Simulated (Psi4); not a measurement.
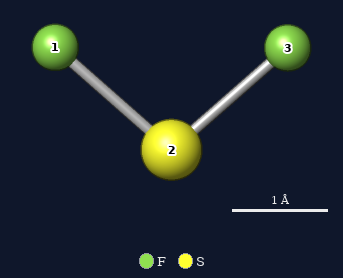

Figure 1. The structure as given in the input (ball-and-stick view, seen on its broad side; atoms are numbered from 1 in the order of the input).

**Single-point calculation of SF2**

- system: SF2 (sulfur difluoride), SMILES FSF
- method: wB97X-D/6-311+G**, RKS (Psi4 1.11)

The geometry comes from this level: GFN2-xTB.

## The input (input.in)
```
memory 1600 MB

molecule system {
  0 1
  F      0.85933406     2.13826290     0.70877958
  S     -1.18478269     0.24891473    -0.62047268
  F      0.32544863    -2.38715873    -0.08830690
  units au
  symmetry c1
}

set globals {
  basis 6-311+G**
  puream true
  scf_type pk
  dft_radial_points 99
  dft_spherical_points 590
  d_convergence 1e-06
  e_convergence 1e-06
}

energy("wb97x-d")
```

Machine: 1 thread of Intel Xeon @ 2.90GHz (Ice Lake), 16 GiB of memory available, shared host.

Launched with:
```bash
psi4 -i input.in -o input.out -n 1
```

## Log
```
Psi4 1.11 release

   => Loading Basis Set <=

    Name: 6-311+G**
    Role: ORBITAL
    Keyword: BASIS

   => WB97X-D: Empirical Dispersion <=

    Chai and Head-Gordon Dispersion Correction

        s6 =       1.000000

         ---------------------------------------------------------
                                   SCF
                              RKS Reference
                        1 Threads,   1525 MiB Core
         ---------------------------------------------------------

  ==> Geometry <==

    Molecular point group: c1
    Full point group: Cs

    Geometry (in Bohr), charge = 0, multiplicity = 1:

       Center              X                  Y                   Z               Mass
    ------------   -----------------  -----------------  -----------------  -----------------
         F            1.342023827539     2.102103965822    -0.000000000000    18.998403162730
         S           -1.089255278823     0.203724848576     0.000000000000    31.972071174400
         F            0.491064301149    -2.444948851408    -0.000000000000    18.998403162730

  Running in c1 symmetry.

  Rotational constants: A =      0.83267  B =      0.29614  C =      0.21845 [cm^-1]
  Rotational constants: A =  24962.88385  B =   8878.05186  C =   6548.92581 [MHz]
  Nuclear repulsion =  110.880898217648962

  Charge       = 0
  Multiplicity = 1
  Electrons    = 34
  Nalpha       = 17
  Nbeta        = 17

  ==> Algorithm <==

  SCF Algorithm Type is PK.
  DIIS enabled.
  MOM disabled.
  Fractional occupation disabled.
  Guess Type is SAD.
  Energy threshold   = 1.00e-06
  Density threshold  = 1.00e-06
  Integral threshold = 1.00e-12

  ==> Primary Basis <==

  Basis Set: 6-311+G**
    Blend: 6-311+G**
    Number of shells: 34
    Number of basis functions: 74
    Number of Cartesian functions: 77
    Spherical Harmonics?: true
    Max angular momentum: 2

  ==> DFT Potential <==

   => LibXC <=

    Version 7.1.2

   => Composite Functional: WB97X-D <=

    wB97X-D Hyb-GGA Exchange-Correlation Functional

    Deriv               =              1
    GGA                 =           TRUE
    Meta                =          FALSE

    Exchange Hybrid     =           TRUE
    MP2 Hybrid          =          FALSE

   => Exchange-Correlation Functionals <=

    1.0000   wB97X-D range-separated functional

   => Exact (HF) Exchange <=

    0.7780            HF,LR [omega = 0.2000]
    0.2220               HF

   => LibXC Density Thresholds  <==

    XC_HYB_GGA_XC_WB97X_D:  1.00E-14

   => Molecular Quadrature <=

    Radial Scheme          =       TREUTLER
    Pruning Scheme         =           NONE
    Nuclear Scheme         =       TREUTLER

    Blocking Scheme        =         OCTREE
    BS radius alpha        =              1
    Pruning alpha          =              1
    Radial Points          =             99
    Spherical Points       =            590
    Total Points           =         171575
    Total Blocks           =           1348
    Max Points             =            256
    Max Functions          =             74
    Weights Tolerance      =       1.00E-15

  ==> Integral Setup <==

  Using in-core PK algorithm.
   Calculation information:
      Number of atoms:                   3
      Number of AO shells:              34
      Number of primitives:             63
      Number of atomic orbitals:        77
      Number of basis functions:        74

      Integral cutoff                 1.00e-12
      Number of threads:                 1

  Performing in-core PK
  Using 11555100 doubles for integral storage.
  We computed 156528 shell quartets total.
  Whereas there are 177310 unique shell quartets.

  Computing range-separated integrals for PK
  We computed 156528 wK shell quartets total.
  Whereas there are 177310 wK unique shell quartets.

  ==> DiskJK: Disk-Based J/K Matrices <==

    J tasked:                  Yes
    K tasked:                  Yes
    wK tasked:                 Yes
    Omega:               2.000E-01
    Memory [MiB]:              861
    Schwarz Cutoff:          1E-12

  Cached 100.0% of DFT collocation blocks in 0.276 [GiB].

  Minimum eigenvalue in the overlap matrix is 7.9571792826E-03.
  Reciprocal condition number of the overlap matrix is 1.5139373706E-03.
    Using symmetric orthogonalization.

  ==> Pre-Iterations <==

  SCF Guess: Superposition of Atomic Densities via on-the-fly atomic UHF (no occupation information).

   -------------------------
    Irrep   Nso     Nmo
   -------------------------
     A         74      74
   -------------------------
    Total      74      74
   -------------------------

  ==> Iterations <==

                        Total Energy        Delta E     RMS |[F,P]|

   @RKS iter SAD:  -597.44518870248748   -5.97445e+02   0.00000e+00
   @RKS iter   1:  -597.75752534252535   -3.12337e-01   6.54209e-03 DIIS/ADIIS
   @RKS iter   2:  -597.74839871791312    9.12662e-03   6.76994e-03 DIIS/ADIIS
   @RKS iter   3:  -597.81624590833303   -6.78472e-02   1.20122e-03 DIIS/ADIIS
   @RKS iter   4:  -597.81815082003061   -1.90491e-03   7.50988e-05 DIIS
   @RKS iter   5:  -597.81817353662382   -2.27166e-05   1.16923e-05 DIIS
   @RKS iter   6:  -597.81817408586585   -5.49242e-07   3.93889e-06 DIIS
   @RKS iter   7:  -597.81817412763144   -4.17656e-08   1.14179e-06 DIIS
   @RKS iter   8:  -597.81817413195915   -4.32772e-09   8.16827e-07 DIIS
  Energy and wave function converged.

  ==> Post-Iterations <==

   Electrons on quadrature grid:
      Ntotal   =   33.9999996400 ; deviation = -3.600e-07

    Orbital Energies [Eh]
    ---------------------

    Doubly Occupied:

       1A    -89.173060     2A    -24.858153     3A    -24.858116
       4A     -8.203282     5A     -6.156477     6A     -6.151808
       7A     -6.135948     8A     -1.372506     9A     -1.333612
      10A     -0.853095    11A     -0.658885    12A     -0.619671
      13A     -0.601380    14A     -0.554901    15A     -0.539584
      16A     -0.528480    17A     -0.356530

    Virtual:

      18A     -0.021581    19A      0.014824    20A      0.070998
      21A      0.096097    22A      0.104533    23A      0.117529
      24A      0.291072    25A      0.291305    26A      0.303372
      27A      0.311702    28A      0.313449    29A      0.333997
      30A      0.362202    31A      0.379279    32A      0.395854
      33A      0.402582    34A      0.503521    35A      0.664496
      36A      0.748950    37A      0.772978    38A      0.789091
      39A      0.947524    40A      1.018836    41A      1.343473
      42A      1.362196    43A      1.390871    44A      1.397332
      45A      1.413295    46A      1.462030    47A      1.676920
      48A      1.759318    49A      1.763635    50A      1.944519
      51A      1.977456    52A      3.813592    53A      3.820839
      54A      3.827980    55A      3.829633    56A      3.831905
      57A      3.837328    58A      3.862541    59A      3.871660
      60A      4.050882    61A      4.192767    62A      6.270638
      63A      6.341440    64A      6.344152    65A      6.353023
      66A      6.376115    67A      6.474016    68A      7.865032
      69A     17.298751    70A     17.343946    71A     17.352162
      72A     66.849418    73A     66.849668    74A    189.069881

    Final Occupation by Irrep:
              A
    DOCC [    17 ]
    NA   [    17 ]
    NB   [    17 ]

  @RKS Final Energy:  -597.81817413195915

   => Energetics <=

    Nuclear Repulsion Energy =            110.8808982176489621
    One-Electron Energy =               -1048.4044658148893632
    Two-Electron Energy =                 373.3185680208820827
    DFT Exchange-Correlation Energy =     -33.6130531436532749
    Empirical Dispersion Energy =          -0.0001214119476104
    VV10 Nonlocal Energy =                  0.0000000000000000
    Total Energy =                       -597.8181741319590401

Computation Completed

Properties will be evaluated at   0.000000,   0.000000,   0.000000 [a0]

Properties computed using the SCF density matrix

 Multipole Moments:

 ------------------------------------------------------------------------------------
     Multipole            Electronic (a.u.)      Nuclear  (a.u.)        Total (a.u.)
 ------------------------------------------------------------------------------------

 L = 1.  Multiply by 2.5417464519 to convert [e a0] to [Debye]
 Dipole X            :          0.2468969           -0.9302913           -0.6833944
 Dipole Y            :         -0.0464486            0.1739936            0.1275450
 Dipole Z            :         -0.0000000            0.0000000           -0.0000000
 Magnitude           :                                                    0.6951947

 ------------------------------------------------------------------------------------

	total time  =          5 seconds =       0.08 minutes

    Psi4 run time: 0:00:04.47
```

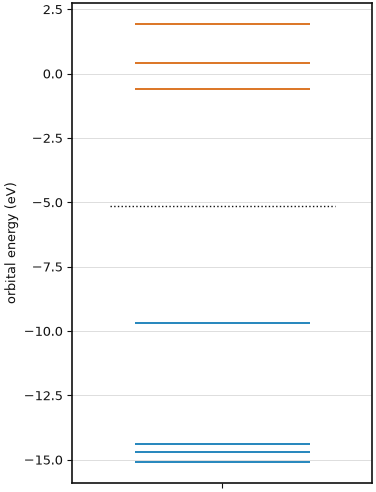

Figure 2. Orbital energies near the frontier; the dotted line parts filled from empty levels, and levels within 0.02 eV of each other stand side by side. Highest filled −9.70 eV, lowest empty −0.59 eV, 9.11 eV apart.

## Summary

```csv
quantity,value
outcome,converged
total energy,−597.818174 hartree
dispersion energy,−0.000121 hartree
basis functions,74
HOMO,−9.70 eV
LUMO,−0.59 eV
dipole moment,1.77 D
wall time,5.7 s
peak memory,0.58 GiB
```
